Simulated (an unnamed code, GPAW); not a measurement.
# A 6-layer slab of Al(111): converging a work function

Aim: the settings at which the work function of a 6-layer slab of Al(111) stops moving.

Method: unnamed-code plane waves; slab in vacuum with a dipole correction, relaxation, in the first sound run; inputs show where later runs differ, in GPAW 26.7.0 and the unnamed code.

## Step 1: Starting point

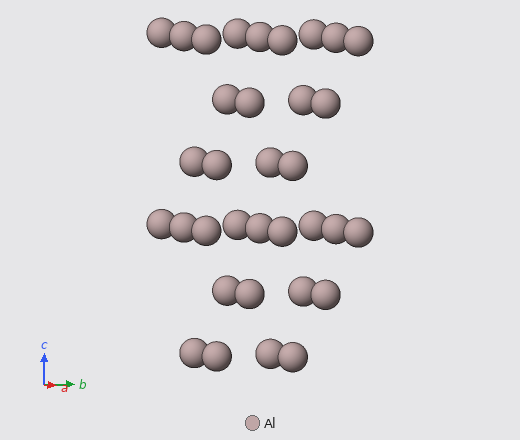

The starting structure, seen from the side, with the c axis up (aluminium light grey). 2×2×1 cells are drawn. Some periodic images of atoms are drawn too.

The cell holds 6 atoms: 6 Al. Its edges and angles: a = 2.864 Å, b = 2.864 Å, c = 25.691 Å, α = 90.0°, β = 90.0°, γ = 60.0°. Vacuum lies along c.

## Step 2: Relaxing the atoms

Forces are removed first; all later runs use this geometry. The lowest 3 atoms are held at bulk positions and keep their forces.

File input.yaml:

```yaml
crystal:
  lattice:
    - [2.8637824638, 0.0, 0.0]
    - [1.4318912319, 2.4801083646, 0.0]
    - [0.0, 0.0, 25.6913429511]
  atoms:
    - { symbol: Al, position: [0.3333333333, 0.3333333333, 0.2724653208] }
    - { symbol: Al, position: [0.6666666667, 0.6666666667, 0.3634791925] }
    - { symbol: Al, position: [0.0, 0.0, 0.4544930642] }
    - { symbol: Al, position: [0.3333333333, 0.3333333333, 0.5455069358] }
    - { symbol: Al, position: [0.6666666667, 0.6666666667, 0.6365208075] }
    - { symbol: Al, position: [0.0, 0.0, 0.7275346792] }
kpoints:
  mp_grid: { grid: [13, 13, 1] }
hamiltonian:
  xc: pbe
scf:
  occupations: { method: fermi_dirac, width: 0.1 }
efield:
  axis: 3
  dipole_correction: true
  ramp_width: 0.05
relax:
  f_tol: 0.02
  max_steps: 60
  constraints: [{ sites: [0, 1, 2] }]
output:
  write_potential: true
  write_density: true
  volumetric_format: npy
```

Started as:

```console
$ dft run input.yaml --threads 4 --pin off --max-ram 8192MiB --backend cpu --events-out ev --progress --plain --runs-dir out
```

Numbers of over 12 decimals in the logs are rounded to 6 here.

What it wrote:

```text
Engine: dft, x86_64-unknown-linux-gnu
Pseudopotentials: kind: paw
Pseudopotential: Al, paw, valence charge 3, recommended cutoff 420 eV (normal), Al.paw
Functional definition: PBE
  parameter kappa = 0.804
  parameter beta = 0.066725
  exchange = pbe_x(kappa = kappa, mu = beta*pi^2/3)
  correlation = pbe_c(beta = beta)
Crystal: 6 atoms, lattice volume = 182.473 Å³
Basis set: ecut = 420 eV, 3601 PW (Γ), exchange–correlation on 40×40×360 points (8 copies of the dense FFT grid, shifted against one another)
Bands: 15, of which v1, the nominal top of the filled ones, is band 9 counted from 1 (8 counted from 0)
Symmetry: 6 space group operations
k-points: 21 of 169 (time reversal used)
Non-local potential: Al, projectors of the file, l = 0: 2, l = 1: 2, l = 2: 1
PAW form: soft (Blöchl's): semilocal exchange-correlation on the pseudo side does not see the compensation charge
PAW one-centre angular grid: Al, 110 points (default); XC on 64 Gauss nodes
Initial density: superposition of atomic densities (neutral atoms: chi_scale 0, normalization atom), corrected by the library's trained network
Initial wavefunctions: pseudopotential atomic-orbital guess
Functional: x = pbe(κ = 0.804, μ = 0.219515), c = pbe(β = 0.066725)
SCF iter   1: F=—  HF=-3224.309744 eV  |F-HF|=—  |Δ(HF+E_count)|=         —  Δρ=1.23e-3  dr2=4.23e-2  ethr=1.77e-3  p=0.000 e·Å  D=2.72e-14 V/Å  ΔV_dip=-0.00 eV  dr2_dipole=4.01e-8  V_vac-E_F(+/−)=3.99/3.99 eV  ⟨swp⟩=8.3  Hψ=2421  notcnv=0
efield: sawtooth ramp at fractional position 0.9750 (placed from the atoms, in the widest stretch of the axis that holds none; the zero of the levels goes with the place), width 0.0500; the density the first Hamiltonian is built on has a dipole p = 0.000 e·Å; the dipole correction subtracts the counter field D = 2.72e-14 V/Å, which shifts the + side's vacuum level by -0.00 eV against the − side's; the planar-averaged density in the ramp window peaks in size at 1.1e-4 e/Å³
preconditioner: auto → LDOS  [metal: Δε(μ)=0.046 eV  Ē_g=6.733 eV  σ=0.100 eV  W_gap=0.11  n_scr=14 (ndim 8)  ℏωp=11.7 eV  f_vac=0.361  D(μ)=2.80/eV (n_scr^D=12)  β→1.0]
SCF iter   2: F=—  HF=-3224.308620 eV  |F-HF|=—  |Δ(HF+E_count)|=   1.12e-3  Δρ=3.28e-4  dr2=4.04e-4  ethr=2.35e-4  p=-0.000 e·Å  D=-2.08e-5 V/Å  ΔV_dip=0.00 eV  dr2_dipole=1.10e-7  V_vac-E_F(+/−)=4.06/4.06 eV  ⟨swp⟩=1.6  Hψ=541  notcnv=0  defer=8
SCF iter   3: F=—  HF=-3224.308751 eV  |F-HF|=—  |Δ(HF+E_count)|=   1.31e-4  Δρ=9.81e-5  dr2=9.57e-5  ethr=2.25e-6  p=-0.000 e·Å  D=-4.74e-6 V/Å  ΔV_dip=0.00 eV  dr2_dipole=5.46e-8  V_vac-E_F(+/−)=4.05/4.05 eV  ⟨swp⟩=2.7  Hψ=617  notcnv=0  defer=8
iter 4 did not close the SCF: its close was put off for the readings that it lacked (scf_convergence_deferred on its scf_iter line)
SCF iter   4: F=-3224.308745 eV  HF=-3224.308748 eV  |F-HF|=3.07e-6  |Δ(HF+E_count)|=   2.84e-6  Δρ=2.65e-5  dr2=4.99e-6  ethr=5.32e-7  p=-0.000 e·Å  D=-7.20e-7 V/Å  ΔV_dip=0.00 eV  dr2_dipole=1.66e-9  V_vac-E_F(+/−)=4.05/4.05 eV  ⟨swp⟩=2.4  Hψ=494  notcnv=0  defer=8
iter 5 did not close the SCF: its close was put off for the readings that it lacked (scf_convergence_deferred on its scf_iter line)
SCF iter   5: F=-3224.308747 eV  HF=-3224.308747 eV  |F-HF|=1.34e-7  |Δ(HF+E_count)|=   3.80e-7  Δρ=5.94e-6  dr2=7.38e-8  ethr=2.77e-8  p=-0.000 e·Å  D=-6.82e-7 V/Å  ΔV_dip=0.00 eV  dr2_dipole=1.64e-11  V_vac-E_F(+/−)=4.05/4.05 eV  ⟨swp⟩=2.2  Hψ=503  notcnv=0  defer=8
SCF iter   6: F=-3224.308747 eV  HF=-3224.308747 eV  |F-HF|=1.79e-10  |Δ(HF+E_count)|=   1.37e-7  Δρ=1.35e-6  dr2=1.21e-8  ethr=4.10e-10  p=0.000 e·Å  D=8.50e-8 V/Å  ΔV_dip=-0.00 eV  dr2_dipole=4.12e-12  V_vac-E_F(+/−)=4.05/4.05 eV  ⟨swp⟩=7.9  Hψ=2257  notcnv=0
SCF 1 converged in 6 iterations: F = -3224.308747 eV  dr2 = 1.21e-8
  greatest PAW one-centre occupation: 0.463 electrons in one spin orbital (limit 2), on the Al atom at site 0 (counted from 0), in its partial waves of l = 0
relax step   1: F+E_penalty+E_count = -3224.30874744 eV  Δ(F+E_penalty+E_count) = +0.000e0 eV  max|allowed force component| = 7.523e-2 eV/Å  Δτ_max = 0.0000 Å  (6 SCF iters, dr2 threshold 1.00e-5 eV, accepted)
Initial density: handed on by an earlier stage of this run
Initial wavefunctions: those handed on with the density
iter 1 solved again at ethr=8.54e-5 eV; its pass at ethr=3.10e-3 eV (dr2=1.54e-2 eV) is discarded
SCF iter   1: F=—  HF=-3224.310293 eV  |F-HF|=—  |Δ(HF+E_count)|=         —  Δρ=6.65e-4  dr2=1.49e-2  ethr=8.54e-5  p=0.000 e·Å  D=8.43e-8 V/Å  ΔV_dip=-0.00 eV  dr2_dipole=3.16e-3  V_vac-E_F(+/−)=4.05/4.05 eV  ⟨swp⟩=1.0  Hψ=1229  notcnv=0  defer=10
efield: sawtooth ramp at fractional position 0.9750 (handed on by an earlier solve), width 0.0500; the density the first Hamiltonian is built on has a dipole p = 0.000 e·Å; the dipole correction subtracts the counter field D = 8.43e-8 V/Å, which shifts the + side's vacuum level by -0.00 eV against the − side's; the planar-averaged density in the ramp window peaks in size at 2.0e-6 e/Å³
preconditioner: auto → LDOS  [metal: Δε(μ)=0.055 eV  Ē_g=6.724 eV  σ=0.100 eV  W_gap=0.14  n_scr=14 (ndim 8)  ℏωp=11.7 eV  f_vac=0.361  D(μ)=2.82/eV (n_scr^D=12)  β→1.0]
SCF iter   2: F=—  HF=-3224.309542 eV  |F-HF|=—  |Δ(HF+E_count)|=   7.51e-4  Δρ=2.24e-4  dr2=2.64e-4  ethr=8.25e-5  p=0.000 e·Å  D=2.13e-4 V/Å  ΔV_dip=-0.01 eV  dr2_dipole=1.06e-5  V_vac-E_F(+/−)=4.04/4.05 eV  ⟨swp⟩=1.6  Hψ=349  notcnv=0  defer=10
SCF iter   3: F=—  HF=-3224.309478 eV  |F-HF|=—  |Δ(HF+E_count)|=   6.44e-5  Δρ=9.79e-5  dr2=1.22e-4  ethr=1.47e-6  p=0.000 e·Å  D=4.54e-4 V/Å  ΔV_dip=-0.01 eV  dr2_dipole=1.70e-5  V_vac-E_F(+/−)=4.04/4.05 eV  ⟨swp⟩=2.6  Hψ=597  notcnv=0  defer=10
SCF iter   4: F=—  HF=-3224.309467 eV  |F-HF|=—  |Δ(HF+E_count)|=   1.07e-5  Δρ=9.69e-6  dr2=5.84e-7  ethr=6.77e-7  p=0.000 e·Å  D=3.67e-4 V/Å  ΔV_dip=-0.01 eV  dr2_dipole=3.66e-8  V_vac-E_F(+/−)=4.04/4.05 eV  ⟨swp⟩=1.8  Hψ=410  notcnv=0  defer=10
SCF iter   5: F=—  HF=-3224.309500 eV  |F-HF|=—  |Δ(HF+E_count)|=   3.30e-5  Δρ=4.06e-6  dr2=7.94e-8  ethr=5.56e-10  p=0.000 e·Å  D=3.53e-4 V/Å  ΔV_dip=-0.01 eV  dr2_dipole=3.29e-9  V_vac-E_F(+/−)=4.04/4.05 eV  ⟨swp⟩=11.1  Hψ=2397  notcnv=0
SCF iter   6: F=-3224.309500 eV  HF=-3224.309500 eV  |F-HF|=2.18e-9  |Δ(HF+E_count)|=   1.08e-8  Δρ=9.18e-7  dr2=3.10e-9  ethr=4.41e-10  p=0.000 e·Å  D=3.44e-4 V/Å  ΔV_dip=-0.01 eV  dr2_dipole=4.13e-10  V_vac-E_F(+/−)=4.04/4.05 eV  ⟨swp⟩=7.9  Hψ=2134  notcnv=0
SCF 2 converged in 6 iterations: F = -3224.309500 eV  dr2 = 3.10e-9
relax step   2: F+E_penalty+E_count = -3224.30950011 eV  Δ(F+E_penalty+E_count) = -7.527e-4 eV  max|allowed force component| = 2.247e-2 eV/Å  Δτ_max = 0.0342 Å  (6 SCF iters, accepted)
SCF iter   1: F=—  HF=-3224.309550 eV  |F-HF|=—  |Δ(HF+E_count)|=         —  Δρ=9.33e-5  dr2=1.48e-4  ethr=1.21e-5  p=0.000 e·Å  D=3.44e-4 V/Å  ΔV_dip=-0.01 eV  dr2_dipole=4.23e-5  V_vac-E_F(+/−)=4.04/4.05 eV  ⟨swp⟩=2.5  Hψ=827  notcnv=0  defer=10
efield: sawtooth ramp at fractional position 0.9750 (handed on by an earlier solve), width 0.0500; the density the first Hamiltonian is built on has a dipole p = 0.000 e·Å; the dipole correction subtracts the counter field D = 3.44e-4 V/Å, which shifts the + side's vacuum level by -0.01 eV against the − side's; the planar-averaged density in the ramp window peaks in size at 2.0e-6 e/Å³
preconditioner: auto → LDOS  [metal: Δε(μ)=0.052 eV  Ē_g=6.723 eV  σ=0.100 eV  W_gap=0.13  n_scr=14 (ndim 8)  ℏωp=11.7 eV  f_vac=0.361  D(μ)=2.82/eV (n_scr^D=12)  β→1.0]
SCF iter   2: F=—  HF=-3224.309529 eV  |F-HF|=—  |Δ(HF+E_count)|=   2.05e-5  Δρ=6.68e-5  dr2=3.45e-5  ethr=8.20e-7  p=0.000 e·Å  D=3.38e-4 V/Å  ΔV_dip=-0.01 eV  dr2_dipole=4.21e-6  V_vac-E_F(+/−)=4.04/4.05 eV  ⟨swp⟩=2.6  Hψ=633  notcnv=0  defer=10
SCF iter   3: F=—  HF=-3224.309558 eV  |F-HF|=—  |Δ(HF+E_count)|=   2.85e-5  Δρ=1.03e-5  dr2=6.75e-7  ethr=1.92e-7  p=0.000 e·Å  D=2.78e-4 V/Å  ΔV_dip=-0.01 eV  dr2_dipole=5.83e-8  V_vac-E_F(+/−)=4.04/4.05 eV  ⟨swp⟩=2.4  Hψ=468  notcnv=0  defer=10
SCF iter   4: F=-3224.309558 eV  HF=-3224.309558 eV  |F-HF|=1.49e-8  |Δ(HF+E_count)|=   7.50e-8  Δρ=1.99e-6  dr2=6.75e-9  ethr=5.56e-10  p=0.000 e·Å  D=2.67e-4 V/Å  ΔV_dip=-0.01 eV  dr2_dipole=5.65e-11  V_vac-E_F(+/−)=4.04/4.05 eV  ⟨swp⟩=10.7  Hψ=2364  notcnv=0
SCF 3 converged in 4 iterations: F = -3224.309558 eV  dr2 = 6.75e-9
relax step   3: F+E_penalty+E_count = -3224.30955808 eV  Δ(F+E_penalty+E_count) = -5.797e-5 eV  max|allowed force component| = 5.330e-4 eV/Å  Δτ_max = 0.0045 Å  (4 SCF iters, accepted)
NSCF: frozen V_eff on 21 k-points
the band table was solved once a step of the walk had ended and its energy, with any forces and stress, was formed, with the checks that follow a solve (2918 applications of the Hamiltonian). They found nothing against the state; the energy, forces and stress were not computed again (output.eigenvalues in the input reference)
WARN: The input density's exchange-correlation potential varies sharply where the density is thin. Do not read a vacuum level from v_tot or v_xc, or from such a field of the output density. On a cell that repeats whose density bears no net charge and no dipole along the vacuum's axis use v_es (v_loc + v_h of the components); under efield.dipole_correction with no amplitude use v_es + v_field, which holds any external [...]
SCF converged after 4 iterations
Free energy (F): -3224.309558 eV
Harris-Foulkes:  -3224.309558 eV  (|F-HF|=1.49e-8)
Internal energy: -3224.219011 eV  (E = F + TS)
E sigma→0 (E₀):  -3224.264285 eV
Entropy (-TS):   -0.090547 eV (-15.091 meV/atom)
Fermi energy:    2.498333 eV
Dipole field:    D = 0.000278 V/Å  (p = 0.000280 e·Å, saw-weighted, corrected)
Work function:   Φ+ = 4.0417 eV   Φ− = 4.0489 eV
Levels:          The Fermi level and band energies are counted from a zero that moves with the ramp; work functions are not
--- Per-component energies (eV) ---
  E_band       = -30.951205
  E_kinetic    = 132.636382
  E_local      = -3631.751666  (includes V_loc(G=0)·N_el)
  E_nonlocal   = 62.302946
  E_hartree    = 1799.159392
  E_xc         = -236.086737
  E_vxc        = -170.626901  (∫ρ·V_xc dr)
  E_paw        = -2803.846055  (= ΣΔE_a)
  E_vpaw       = -21.829927  (= ΣTr[D̂ρ^β])
  E_aug_tail   = -0.000013  (compensation charges beyond the density's cutoff)
  E_efield     = 0.000000  (sawtooth field / dipole correction)
  E_vefield    = 0.000057  (∫n·V_field dr)
  E_ewald      = 1453.366741
  E_smearing   = -0.090547  (= −TS)
  E_closure    = 0.000000  (closes the sum)
  Σ components = -3224.309558   (vs F -3224.309558, Δ=0.00e0)
--- Forces (eV/Å), atoms counted from 1 ---
  atom   1  Al     0.00000000     0.00000000    -0.02852628
  atom   2  Al     0.00000000     0.00000000     0.07750402
  atom   3  Al     0.00000000     0.00000000    -0.04836772
  atom   4  Al     0.00000000     0.00000000    -0.00053301
  atom   5  Al    -0.00000000    -0.00000000     0.00036875
  atom   6  Al    -0.00000000    -0.00000000    -0.00043839
  max |Σ_I F_I| component: 7.37e-6 eV/Å
--- Band table (eV; the first three rows and the last of 21) ---
  k-point 0: bands = [... 5 lower, -2.9148, -1.1897, 0.8981, 2.9806, 4.8743, 5.9611, 6.9895, 7.2073, ... 2 higher]
  k-point 1: bands = [... 5 lower, -2.7754, -1.0565, 1.0311, 3.1114, 5.0045, 6.0996, 7.1230, 7.3399, ... 2 higher]
  k-point 2: bands = [... 5 lower, -2.3589, -0.6579, 1.4272, 3.4964, 5.3776, 6.5012, 7.4638, 7.6860, ... 2 higher]
  k-point 20: bands = [... 5 lower, 0.4077, 0.4283, 0.5831, 1.0257, 1.2498, 1.9099, 2.0881, 2.9341, ... 2 higher]
--- Relaxed structure (3 steps of the walk, 3 accepted, 0 SCFs on fresh bases) ---
  F+E_penalty+E_count = -3224.30955808 eV   max|allowed force component| = 5.330e-4 eV/Å
  atoms:
    - { symbol: Al, position: [0.333333, 0.333333, 0.272465] }
    - { symbol: Al, position: [0.666667, 0.666667, 0.363479] }
    - { symbol: Al, position: [0.0, 0.0, 0.454493] }
    - { symbol: Al, position: [0.333333, 0.333333, 0.544986] }
    - { symbol: Al, position: [0.666667, 0.666667, 0.635234] }
    - { symbol: Al, position: [0, 0, 0.726667] }
```

It took 5.7 s on 4 threads of Intel Xeon Platinum 8488C (Sapphire Rapids), shared host; peak memory 0.48 GiB.

Step by step:

| step | energy less that of the first step (eV) | largest force component (eV/Å) |
| --- | --- | --- |
| 1 | 0.0000 | 0.0752 |
| 2 | -0.0008 | 0.0225 |
| 3 | -0.0008 | 0.0005 |

Forces are held to the 6 operations that the run works with; a distortion that breaks them can't arise in this run.

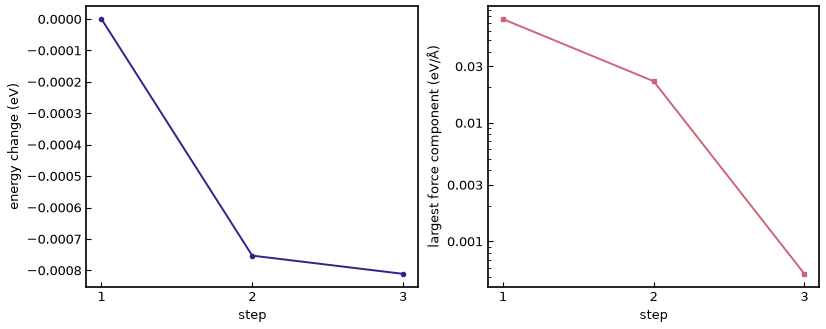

Energy and largest force along the relaxation.

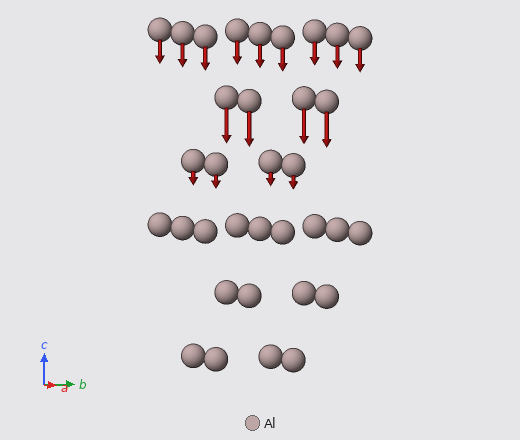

Displacements in the relaxation, exaggerated; the longest in the cell stands for 0.03 Å. 2×2×1 cells are drawn. Some periodic images of atoms are drawn too.

The atoms that moved most (Å):

| atom | dx | dy | dz | length |
| --- | --- | --- | --- | --- |
| Al5 | 0.000 | 0.000 | -0.033 | 0.033 |
| Al6 | 0.000 | 0.000 | -0.022 | 0.022 |
| Al4 | 0.000 | 0.000 | -0.013 | 0.013 |

The relaxed structure:

```xyz
6
Lattice="2.8638 0.0000 0.0000 1.4319 2.4801 0.0000 0.0000 0.0000 25.6913" Properties=species:S:1:pos:R:3
Al    1.4319    0.8267    7.0000
Al    2.8638    1.6534    9.3383
Al    0.0000    0.0000   11.6765
Al    1.4319    0.8267   14.0014
Al    2.8638    1.6534   16.3200
Al    0.0000    0.0000   18.6691
```

This step gave:

```
free energy             : -3224.3096 eV
smearing term TS        : 0.09055 eV
symmetry operations     : 6
upper work function     : 4.042 eV
lower work function     : 4.049 eV
dipole along the normal : 2.80e-4 e·Å
dipole field            : 2.78e-4 V/Å
vacuum level above      : 6.540 eV
vacuum level below      : 6.547 eV
```

The electrostatic potential energy of an electron (with the applied field's), less the Fermi level, planar mean oscillates, so the rows of the table below give means over windows of 2.36 Å about each position, cut where the curve ends. Its maxima inside the range that stand out by 2 % of the span (Å: eV): 8.1: -0.474, 10.6: -0.487, 12.8: -0.514, 15.1: -0.564, 17.6: -0.461. Its minima: 7.0: -7.25, 9.3: -7.34, 11.7: -7.33, 14.0: -7.34, 16.3: -7.34, 18.7: -7.25.

Electrostatic potential energy of an electron (with the applied field's), less the Fermi level, planar mean against z; means over each step:

| z (Å) | electrostatic potential energy of an electron (with the applied field's), less the Fermi level, planar mean (eV) |
| --- | --- |
| 1.18 | 4.05 |
| 3.54 | 4.02 |
| 5.90 | -0.865 |
| 8.26 | -4.59 |
| 10.62 | -4.59 |
| 12.98 | -4.64 |
| 15.34 | -4.67 |
| 17.70 | -4.53 |
| 20.06 | 0.502 |
| 22.42 | 4.03 |
| 24.78 | 4.04 |

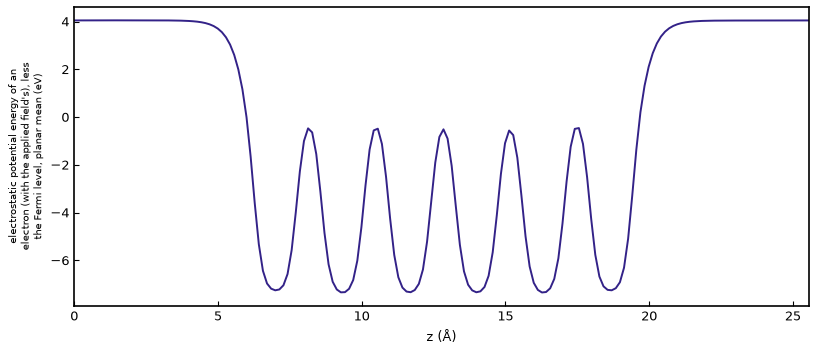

Electrostatic potential energy of an electron (with the applied field's), less the Fermi level, planar mean, plotted against z.

The valence density, planar mean by z:

| z (Å) | valence density, planar mean (e/Å³) |
| --- | --- |
| 0.0 | 0 |
| 2.5 | 2.1e-5 |
| 5.0 | 0.0124 |
| 7.5 | 0.180 |
| 10.0 | 0.184 |
| 12.5 | 0.183 |
| 15.0 | 0.181 |
| 17.5 | 0.175 |
| 20.0 | 0.0576 |
| 22.5 | 1.2e-4 |
| 25.0 | 2.4e-7 |

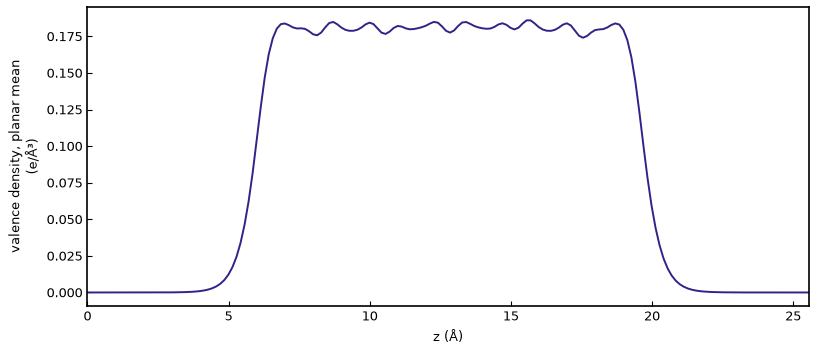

Valence density, planar mean against z.

The relaxation lowered the energy of the cell by 8.1e-4 eV.

(Part 1 of 3 ends here.)

[Logs are printed without paths, hosts, clocks, repeated set-up lines and the standing remarks that a program may print on its own settings, such as how far it seeks lower states.]

[Hosts, paths, dates, database ids (printed as entryN), source tags and the programs' standing remarks are cut or masked in the printed files.]
